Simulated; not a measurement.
# Cu, Cu45 slab, Cu44 slab: relaxing cell and atoms, single point and relaxing the atoms, part 2 of 2

Aim: for Cu, Cu45 slab, Cu44 slab, 5 runs in a chain (relaxing cell and atoms, single point and relaxing the atoms).

DFT PBE, scalar-relativistic, plane waves, PAW. The steps go on from the part before.

### 4 Relaxing the atoms: Cu45 slab

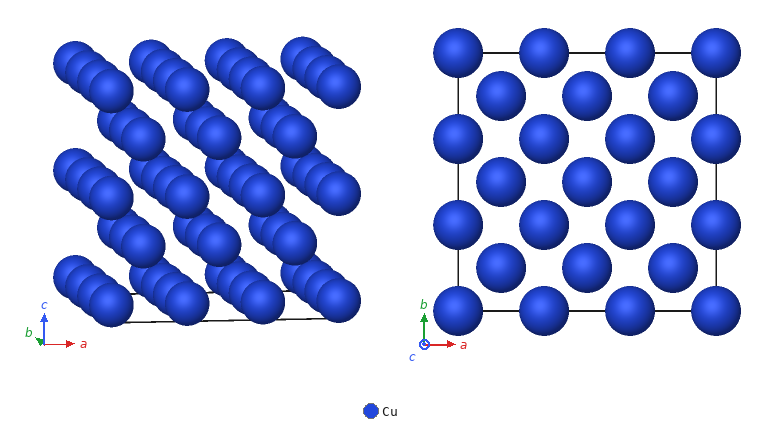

The structure of this step (copper blue).

It takes the final geometry of step 2: a supercell is built; 9 atoms are removed; 9.2 Å of vacuum is added.

Contents of input.yaml:

```yaml
crystal:
  lattice:
    - [7.7154498613, 0.0, 0.0]
    - [0.0, 7.7154498613, 0.0]
    - [0.0, 0.0, 20.0435472278]
  atoms:
    - { symbol: Cu, position: [0.0, 0.0, 0.0] }
    - { symbol: Cu, position: [0.0, 0.0, 0.1803331367] }
    - { symbol: Cu, position: [0.0, 0.0, 0.3606662734] }
    - { symbol: Cu, position: [0.0, 0.3333333333, 0.0] }
    - { symbol: Cu, position: [0.0, 0.3333333333, 0.1803331367] }
    - { symbol: Cu, position: [0.0, 0.3333333333, 0.3606662734] }
    - { symbol: Cu, position: [0.0, 0.6666666667, 0.0] }
    - { symbol: Cu, position: [0.0, 0.6666666667, 0.1803331367] }
    - { symbol: Cu, position: [0.0, 0.6666666667, 0.3606662734] }
    - { symbol: Cu, position: [0.3333333333, 0.0, 0.0] }
    - { symbol: Cu, position: [0.3333333333, 0.0, 0.1803331367] }
    - { symbol: Cu, position: [0.3333333333, 0.0, 0.3606662734] }
    - { symbol: Cu, position: [0.3333333333, 0.3333333333, 0.0] }
    - { symbol: Cu, position: [0.3333333333, 0.3333333333, 0.1803331367] }
    - { symbol: Cu, position: [0.3333333333, 0.3333333333, 0.3606662734] }
    - { symbol: Cu, position: [0.3333333333, 0.6666666667, 0.0] }
    - { symbol: Cu, position: [0.3333333333, 0.6666666667, 0.1803331367] }
    - { symbol: Cu, position: [0.3333333333, 0.6666666667, 0.3606662734] }
    - { symbol: Cu, position: [0.6666666667, 0.0, 0.0] }
    - { symbol: Cu, position: [0.6666666667, 0.0, 0.1803331367] }
    - { symbol: Cu, position: [0.6666666667, 0.0, 0.3606662734] }
    - { symbol: Cu, position: [0.6666666667, 0.3333333333, 0.0] }
    - { symbol: Cu, position: [0.6666666667, 0.3333333333, 0.1803331367] }
    - { symbol: Cu, position: [0.6666666667, 0.3333333333, 0.3606662734] }
    - { symbol: Cu, position: [0.6666666667, 0.6666666667, 0.0] }
    - { symbol: Cu, position: [0.6666666667, 0.6666666667, 0.1803331367] }
    - { symbol: Cu, position: [0.6666666667, 0.6666666667, 0.3606662734] }
    - { symbol: Cu, position: [0.1666666667, 0.1666666667, 0.0901665684] }
    - { symbol: Cu, position: [0.1666666667, 0.1666666667, 0.2704997051] }
    - { symbol: Cu, position: [0.1666666667, 0.5, 0.0901665684] }
    - { symbol: Cu, position: [0.1666666667, 0.5, 0.2704997051] }
    - { symbol: Cu, position: [0.1666666667, 0.8333333333, 0.0901665684] }
    - { symbol: Cu, position: [0.1666666667, 0.8333333333, 0.2704997051] }
    - { symbol: Cu, position: [0.5, 0.1666666667, 0.0901665684] }
    - { symbol: Cu, position: [0.5, 0.1666666667, 0.2704997051] }
    - { symbol: Cu, position: [0.5, 0.5, 0.0901665684] }
    - { symbol: Cu, position: [0.5, 0.5, 0.2704997051] }
    - { symbol: Cu, position: [0.5, 0.8333333333, 0.0901665684] }
    - { symbol: Cu, position: [0.5, 0.8333333333, 0.2704997051] }
    - { symbol: Cu, position: [0.8333333333, 0.1666666667, 0.0901665684] }
    - { symbol: Cu, position: [0.8333333333, 0.1666666667, 0.2704997051] }
    - { symbol: Cu, position: [0.8333333333, 0.5, 0.0901665684] }
    - { symbol: Cu, position: [0.8333333333, 0.5, 0.2704997051] }
    - { symbol: Cu, position: [0.8333333333, 0.8333333333, 0.0901665684] }
    - { symbol: Cu, position: [0.8333333333, 0.8333333333, 0.2704997051] }
scf:
  occupations: { method: methfessel_paxton, width: 0.1 }
output:
  forces: true
  stress: false
  eigenvalues: true
hamiltonian:
  xc: pbe
kpoints:
  mp_grid: { grid: [6, 6, 1] }
relax:
  f_tol: 0.01
  adjacent_minimum: "off"
  constraints:
    - { sites: [0, 3, 6, 9, 12, 15, 18, 21, 24, 27, 29, 31, 33, 35, 37, 39, 41, 43] }
```

Launch:

```
> dft run input.yaml --threads 4 --pin off --max-ram 14336MiB --backend cpu --events-out ev --progress --plain --runs-dir out
```

The program printed, shortened:

```text
Warning: crystal.symmetry: narrowed to the stabiliser of the relax constraints — unitary ops 144 → 72; lowered at sites 0, 2, 3, 5, 6, 8, 9, 11, 12, 14, 15, 17, 18, 20, 21, 23, 24, 26, 27, 28, 29, 30, 31, 32, 33, 34, 35, 36, 37, 38, 39, 40, 41, 42, 43, 44 (the operations that carried what [...]
Warning: RAYON_NUM_THREADS=4 ignored (pool sized by the plan → 4); use --threads N
[...]
Pseudopotentials: kind: paw
Pseudopotential: Cu, paw, valence charge 19, recommended cutoff 420 eV (normal), Cu.paw
Functional definition: PBE
[...]
Crystal: 45 atoms, lattice volume = 1193.156 Å³
Basis set: ecut = 420 eV, 23287 PW (Γ), exchange–correlation on 108×108×270 points (8 copies of the dense FFT grid, shifted against one another)
Bands: 513, of which v1, the nominal top of the filled ones, is band 428 counted from 1 (427 counted from 0)
Symmetry: 72 space group operations
k-points: 10 of 36
[...]
SCF iter   1: F=—  HF=-298121.707590 eV  |F-HF|=—  |Δ(HF+E_count)|=         —  Δρ=2.48e-3  dr2=1.06e-1  ethr=1.77e-3  ⟨swp⟩=6.0  Hψ=19868  notcnv=0  defer=207
[...]
    - { symbol: Cu, position: [0.16666666666666666, 0.8333333333333331, 0.09016656837] }
    - { symbol: Cu, position: [0.16666666666666666, 0.8333333333333331, 0.27148086383898923] }
    - { symbol: Cu, position: [0.49999999999999994, 0.16666666666666666, 0.09016656837] }
    - { symbol: Cu, position: [0.49999999999999994, 0.16666666666666666, 0.27148086383898923] }
    - { symbol: Cu, position: [0.49999999999999994, 0.49999999999999994, 0.09016656837] }
    - { symbol: Cu, position: [0.49999999999999994, 0.49999999999999994, 0.27148086383898923] }
    - { symbol: Cu, position: [0.49999999999999994, 0.8333333333333331, 0.09016656837] }
    - { symbol: Cu, position: [0.49999999999999994, 0.8333333333333331, 0.27148086383898923] }
    - { symbol: Cu, position: [0.8333333333333331, 0.16666666666666666, 0.09016656837] }
    - { symbol: Cu, position: [0.8333333333333331, 0.16666666666666666, 0.27148086383898923] }
    - { symbol: Cu, position: [0.8333333333333331, 0.49999999999999994, 0.09016656837] }
    - { symbol: Cu, position: [0.8333333333333331, 0.49999999999999994, 0.27148086383898923] }
    - { symbol: Cu, position: [0.8333333333333331, 0.8333333333333331, 0.09016656837] }
    - { symbol: Cu, position: [0.8333333333333331, 0.8333333333333331, 0.27148086383898923] }
```

Wall time 14 min (4 threads of Intel Xeon Platinum 8488C (Sapphire Rapids), shared host); peak memory 11 GiB.

The steps of the relaxation:

| step | energy from step 1 (eV/cell) | largest force component (eV/Å) |
| --- | --- | --- |
| 1 | 0.0000 | 0.2338 |
| 2 | -0.0325 | 0.1529 |
| 3 | -0.0544 | 0.0075 |
| 4 | -0.0544 | 0.0075 |

Step 1 is the start.

Atoms 1, 4, 7, 10, 13, 16, 19, 22, 25, 28, 30, 32, 34, 36, 38, 40, 42, 44, counted from 1, stay fixed.

### 5 Relaxing the atoms

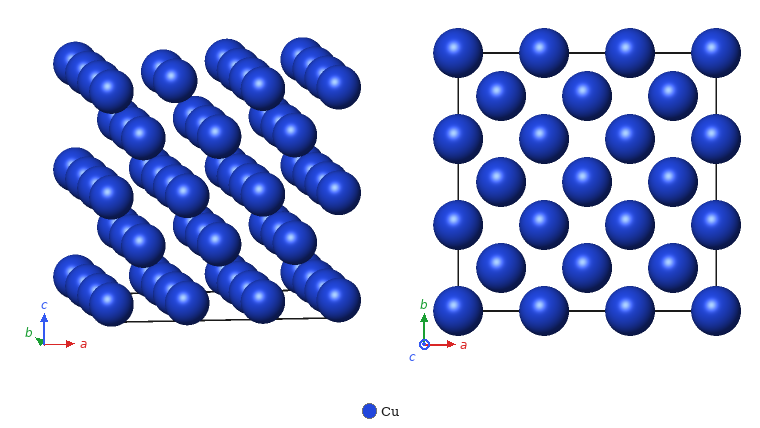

The structure of this step (copper blue).

It takes the final geometry of step 4: 1 atom is removed.

Contents of input.yaml:

```yaml
crystal:
  lattice:
    - [7.7154498613, 0.0, 0.0]
    - [0.0, 7.7154498613, 0.0]
    - [0.0, 0.0, 20.0435472278]
  atoms:
    - { symbol: Cu, position: [0.0, 0.0, 0.0] }
    - { symbol: Cu, position: [0.0, 0.0, 0.1807172699] }
    - { symbol: Cu, position: [0.0, 0.0, 0.3587749316] }
    - { symbol: Cu, position: [0.0, 0.3333333333, 0.0] }
    - { symbol: Cu, position: [0.0, 0.3333333333, 0.1807172699] }
    - { symbol: Cu, position: [0.0, 0.3333333333, 0.3587749316] }
    - { symbol: Cu, position: [0.0, 0.6666666667, 0.0] }
    - { symbol: Cu, position: [0.0, 0.6666666667, 0.1807172699] }
    - { symbol: Cu, position: [0.0, 0.6666666667, 0.3587749316] }
    - { symbol: Cu, position: [0.3333333333, 0.0, 0.0] }
    - { symbol: Cu, position: [0.3333333333, 0.0, 0.1807172699] }
    - { symbol: Cu, position: [0.3333333333, 0.3333333333, 0.0] }
    - { symbol: Cu, position: [0.3333333333, 0.3333333333, 0.1807172699] }
    - { symbol: Cu, position: [0.3333333333, 0.3333333333, 0.3587749316] }
    - { symbol: Cu, position: [0.3333333333, 0.6666666667, 0.0] }
    - { symbol: Cu, position: [0.3333333333, 0.6666666667, 0.1807172699] }
    - { symbol: Cu, position: [0.3333333333, 0.6666666667, 0.3587749316] }
    - { symbol: Cu, position: [0.6666666667, 0.0, 0.0] }
    - { symbol: Cu, position: [0.6666666667, 0.0, 0.1807172699] }
    - { symbol: Cu, position: [0.6666666667, 0.0, 0.3587749316] }
    - { symbol: Cu, position: [0.6666666667, 0.3333333333, 0.0] }
    - { symbol: Cu, position: [0.6666666667, 0.3333333333, 0.1807172699] }
    - { symbol: Cu, position: [0.6666666667, 0.3333333333, 0.3587749316] }
    - { symbol: Cu, position: [0.6666666667, 0.6666666667, 0.0] }
    - { symbol: Cu, position: [0.6666666667, 0.6666666667, 0.1807172699] }
    - { symbol: Cu, position: [0.6666666667, 0.6666666667, 0.3587749316] }
    - { symbol: Cu, position: [0.1666666667, 0.1666666667, 0.0901665684] }
    - { symbol: Cu, position: [0.1666666667, 0.1666666667, 0.2714808638] }
    - { symbol: Cu, position: [0.1666666667, 0.5, 0.0901665684] }
    - { symbol: Cu, position: [0.1666666667, 0.5, 0.2714808638] }
    - { symbol: Cu, position: [0.1666666667, 0.8333333333, 0.0901665684] }
    - { symbol: Cu, position: [0.1666666667, 0.8333333333, 0.2714808638] }
    - { symbol: Cu, position: [0.5, 0.1666666667, 0.0901665684] }
    - { symbol: Cu, position: [0.5, 0.1666666667, 0.2714808638] }
    - { symbol: Cu, position: [0.5, 0.5, 0.0901665684] }
    - { symbol: Cu, position: [0.5, 0.5, 0.2714808638] }
    - { symbol: Cu, position: [0.5, 0.8333333333, 0.0901665684] }
    - { symbol: Cu, position: [0.5, 0.8333333333, 0.2714808638] }
    - { symbol: Cu, position: [0.8333333333, 0.1666666667, 0.0901665684] }
    - { symbol: Cu, position: [0.8333333333, 0.1666666667, 0.2714808638] }
    - { symbol: Cu, position: [0.8333333333, 0.5, 0.0901665684] }
    - { symbol: Cu, position: [0.8333333333, 0.5, 0.2714808638] }
    - { symbol: Cu, position: [0.8333333333, 0.8333333333, 0.0901665684] }
    - { symbol: Cu, position: [0.8333333333, 0.8333333333, 0.2714808638] }
scf:
  occupations: { method: methfessel_paxton, width: 0.1 }
output:
  forces: true
  stress: false
  eigenvalues: true
hamiltonian:
  xc: pbe
kpoints:
  mp_grid: { grid: [6, 6, 1] }
relax:
  f_tol: 0.01
  adjacent_minimum: "off"
  constraints:
    - { sites: [0, 3, 6, 9, 11, 14, 17, 20, 23, 26, 28, 30, 32, 34, 36, 38, 40, 42] }
```

Launch:

```
> dft run input.yaml --threads 4 --pin off --max-ram 14336MiB --backend cpu --events-out ev --progress --plain --runs-dir out
```

The program printed, shortened:

```text
Warning: RAYON_NUM_THREADS=4 ignored (pool sized by the plan → 4); use --threads N
[...]
[... 3 set-up lines as earlier in the session ...]
[...]
Crystal: 44 atoms, lattice volume = 1193.156 Å³
Basis set: ecut = 420 eV, 23287 PW (Γ), exchange–correlation on 108×108×270 points (8 copies of the dense FFT grid, shifted against one another)
Bands: 502, of which v1, the nominal top of the filled ones, is band 418 counted from 1 (417 counted from 0)
Symmetry: 8 space group operations
Space group: P4mm (ITA 99), of the structure as read, at distance tolerance 1.1e-4 Å
k-points: 10 of 36
[...]
SCF iter   1: F=—  HF=-291496.085772 eV  |F-HF|=—  |Δ(HF+E_count)|=         —  Δρ=2.62e-3  dr2=1.37e-1  ethr=1.77e-3  ⟨swp⟩=6.0  Hψ=19475  notcnv=0  defer=294
[...]
    - { symbol: Cu, position: [0.5000000000083331, 0.166666666675, 0.09016656839999998] }
    - { symbol: Cu, position: [0.4972276147271958, 0.1638942813938627, 0.27200604125013916] }
    - { symbol: Cu, position: [0.5000000000083331, 0.49999999999999994, 0.09016656839999998] }
    - { symbol: Cu, position: [0.5001490448649161, 0.49999999999999994, 0.2709831802276249] }
    - { symbol: Cu, position: [0.5000000000083331, 0.8333333333249999, 0.09016656839999998] }
    - { symbol: Cu, position: [0.4972276147271958, 0.8361057186061372, 0.27200604125013916] }
    - { symbol: Cu, position: [0.8333333333333331, 0.166666666675, 0.09016656839999998] }
    - { symbol: Cu, position: [0.8333333333333331, 0.16681571153158287, 0.2709831802276249] }
    - { symbol: Cu, position: [0.8333333333333331, 0.49999999999999994, 0.09016656839999998] }
    - { symbol: Cu, position: [0.8333333333333331, 0.49999999999999994, 0.27042381774008906] }
    - { symbol: Cu, position: [0.8333333333333331, 0.8333333333249999, 0.09016656839999998] }
    - { symbol: Cu, position: [0.8333333333333331, 0.833184288468417, 0.2709831802276249] }
```

It took 13 min on 4 threads of Intel Xeon Platinum 8488C (Sapphire Rapids), shared host; peak memory 10 GiB.

The steps of the relaxation:

| step | energy from step 1 (eV/cell) | largest force component (eV/Å) |
| --- | --- | --- |
| 1 | 0.0000 | 0.1358 |
| 2 | -0.0128 | 0.0921 |
| 3 | -0.0237 | 0.0089 |
| 4 | -0.0237 | 0.0090 |

Step 1 is the start.

### 6 Results

This closing draws on all 2 parts.

| step | system | k mesh | energy above the lowest (eV) | gap on the mesh (eV) | time |
| --- | --- | --- | --- | --- | --- |
| 2 | Cu | 16×16×12 | 0.000 | 0.00 | 16 s |
| 3 | Cu | 18×18×14 | 0.000 | 0.00 | 2.8 s |
| 4 | Cu45 slab | 6×6×1 | n/a | 0.00 | 14 min |
| 5 | Cu44 slab | 6×6×1 | n/a | 0.00 | 13 min |

Energies compare only among runs of one formula, size, charge, level and basis; each such set counts from its lowest member.

| quantity | value |
| --- | --- |
| relaxed cell, step 2 | a = 2.572 Å, b = 2.572 Å, c = 3.615 Å, α = 90.00°, β = 90.00°, γ = 90.00° |

In words: The values hold for the settings typed; their convergence was not tested in this session.
